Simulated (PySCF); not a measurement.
**C$_{9}$H$_{9}$FSi (SMILES FCc1cccc2c1C=C[SiH2]2): density, localisation and related maps**

```tsv
atom	x (Å)	y (Å)	z (Å)
F	-3.3786	-1.1777	-0.7249
C	-2.0487	-1.4604	-0.5383
C	-1.2483	-0.2294	-0.2062
C	-1.8622	1.0144	-0.1170
C	-1.1282	2.1463	0.1890
C	0.2383	2.0537	0.4110
C	0.8703	0.8300	0.3275
C	0.1246	-0.3213	0.0167
C	0.9123	-1.5475	-0.0407
C	2.2228	-1.4330	0.2037
Si	2.6833	0.3570	0.5654
H	-1.9999	-2.1955	0.2751
H	-1.6969	-1.9220	-1.4697
H	-2.9251	1.0921	-0.2891
H	-1.6244	3.1034	0.2538
H	0.8092	2.9393	0.6502
H	0.4273	-2.4857	-0.2723
H	2.8801	-2.2866	0.1823
H	3.5723	0.9528	-0.4333
H	3.1666	0.5807	1.9288
```

Geometry: GFN2-xTB.

All numbers below come from PBE0/pcSseg-1, SCF density, gas phase, non-relativistic (PySCF 2.14.0).

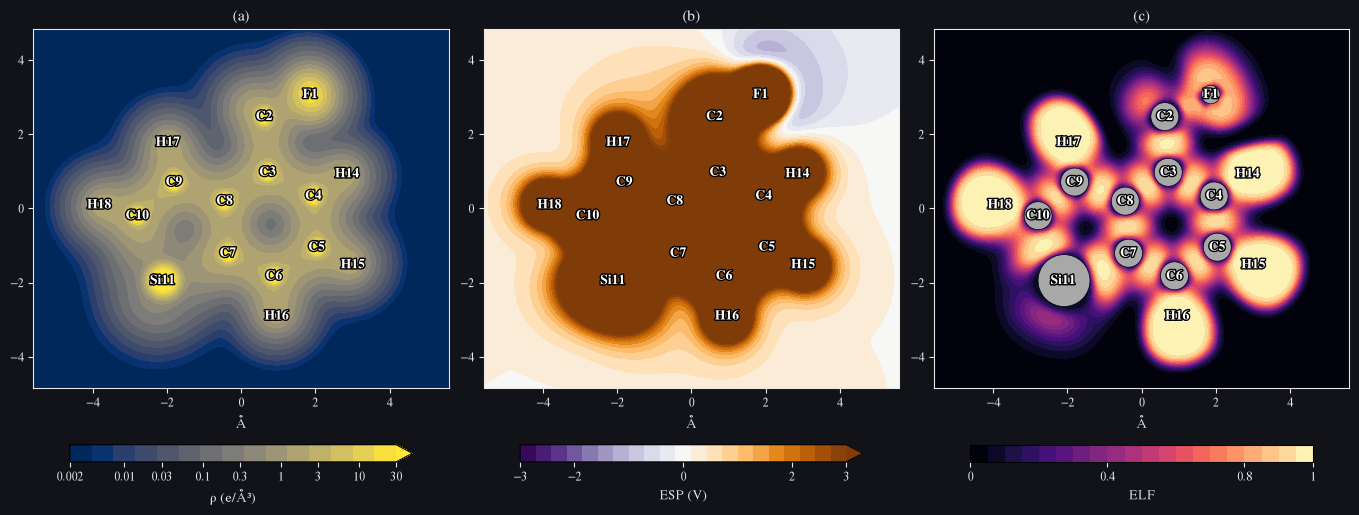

Figure 1. (a) total electron density; (b) electrostatic potential; (c) electron localisation function on the plane of atoms C3, C4 and C5. Grey discs cover the atomic cores in the ELF map.

**Describe what can be read from this map.**

Atoms in the plane: F, C, Si and H.
C–C (1.34 Å): ρ is about 2.3 e/Å³ halfway; the ELF peaks at about 0.95 between the atoms: a short, multiple covalent bond.
C–F (1.37 Å): ρ at the midpoint is about 2.1 e/Å³, with its minimum of 1.7 e/Å³ about 0.5 Å from C; the ELF peaks at about 0.85 between the atoms: a shared but strongly polarised pair.
C–Si (1.88 Å): the density is about 0.93 e/Å³ at the midpoint; the ELF peaks at about 0.95 between the atoms; a shared electron pair.
C–H (1.08 Å): ρ at the midpoint is about 2 e/Å³; the ELF climbs to about 1 towards the hydrogen, as it does in any bond to H; a covalent bond by its length.
C–C (1.38 Å): the density is about 2.1 e/Å³ at the midpoint; the ELF peaks at about 0.95 between the atoms, as expected for a covalent bond.
The ELF also peaks beside F1, away from the bonds: lone-pair regions.
In this plane, outside the dense part of the molecule, the potential is most negative (−1.1 V) near F1.

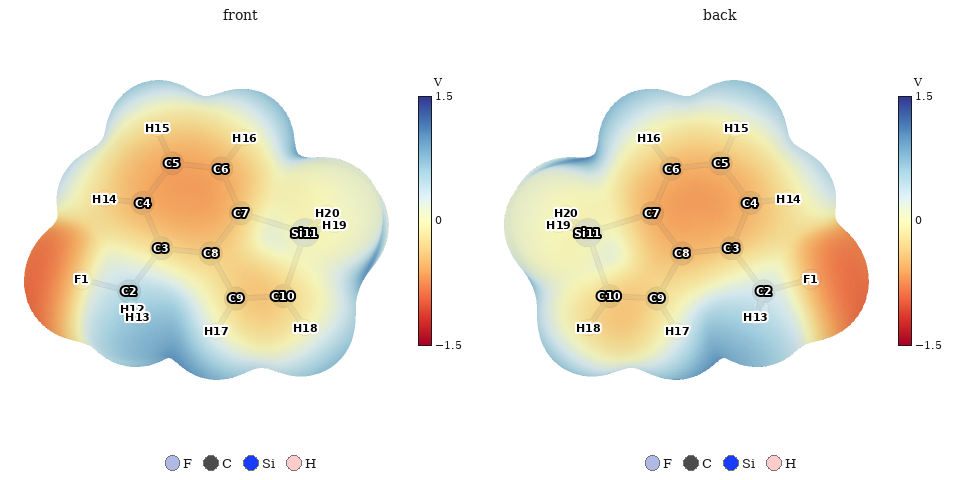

Figure 2. The molecular electrostatic potential painted on the density surface at 0.001 e/bohr³, seen from the front and from behind; the colour scale runs from red (negative) to blue (positive).

**Where is the surface potential most negative and most positive?**

The most negative region (about −0.9 V) lies over F1, the most positive (about +1.0 V) over Si11 and H17.

**What dipole moment does the calculation give?**

Its dipole moment is 1.50 D.

Run time: the PBE0/pcSseg-1 NMR shielding run behind this (20 atoms in its input) took 35 s (wall time) on one thread of AMD EPYC 9R45, with a peak memory of 1.1 GiB. The host was shared, so the time is rough.
